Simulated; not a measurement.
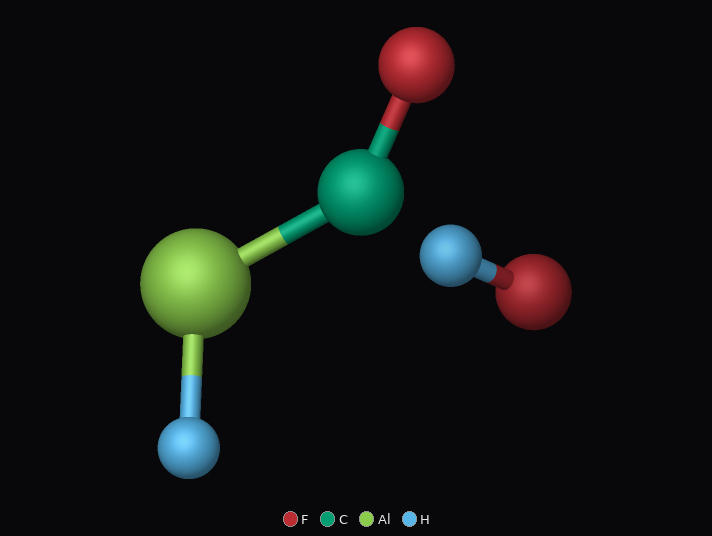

Starting geometry of the run.

Input file:

```yaml
crystal:
  periodic: [false, false, false]
  atoms:
    - {symbol: F, position_ang: [0.044886, 0.703643, -1.259282]}
    - {symbol: C, position_ang: [0.140813, 0.090588, -0.049485]}
    - {symbol: Al, position_ang: [-0.735332, -0.154372, 1.556240]}
    - {symbol: F, position_ang: [0.964113, -2.287747, -0.730778]}
    - {symbol: H, position_ang: [0.540192, -1.345222, -0.355161]}
    - {symbol: H, position_ang: [0.179804, -0.511823, 2.855969]}
basis:
  gaussian: {orbitals: def2-TZVPD}
total_charge: -1
hamiltonian: {xc: pbe0, dispersion: d4}
relax: {f_tol: 0.005, max_steps: 200}
```

Command:

```sh
dft run in.yaml --threads 2 --pin off --events-out ev --progress --plain --max-ram 4352MiB
```

Output (its end):

```
mean field -13091.37894600 eV, -481.0993026103 hartree, gradient 2.7e-5 eV, S^2 0.000000; 1 other end points of the search recorded, 0 dependent functions left out
the calculation of the forces begins
reference -13091.37898700 eV, -481.0993041168 hartree; 20, 20 occupied and 158, 158 virtual orbitals, 964 factors
Total energy: -13091.46981945 eV, -481.1026421478 hartree
Atom 0 at     0.060860     0.730514    -1.238094 Å, force     0.001623    -0.003678     0.004257 eV/Å
Atom 1 at     0.108620     0.180051    -0.022115 Å, force    -0.002105     0.002593    -0.003967 eV/Å
Atom 2 at    -0.757538    -0.188541     1.530118 Å, force     0.001614    -0.001641     0.002753 eV/Å
Atom 3 at     0.951249    -2.289344    -0.697534 Å, force    -0.001568    -0.001032     0.000040 eV/Å
Atom 4 at     0.554553    -1.426340    -0.335078 Å, force     0.001922     0.002895    -0.000850 eV/Å
Atom 5 at     0.216731    -0.511272     2.780206 Å, force    -0.001486     0.000864    -0.002233 eV/Å
Dipole moment:    -0.097317     0.330324    -0.160867 e Å
```

The PBE0-D4/def2-TZVPD run behind this (6 atoms in its input) needed 52 s on 2 threads of Arm Neoverse V1. The host was shared with other jobs. The program was a development build.
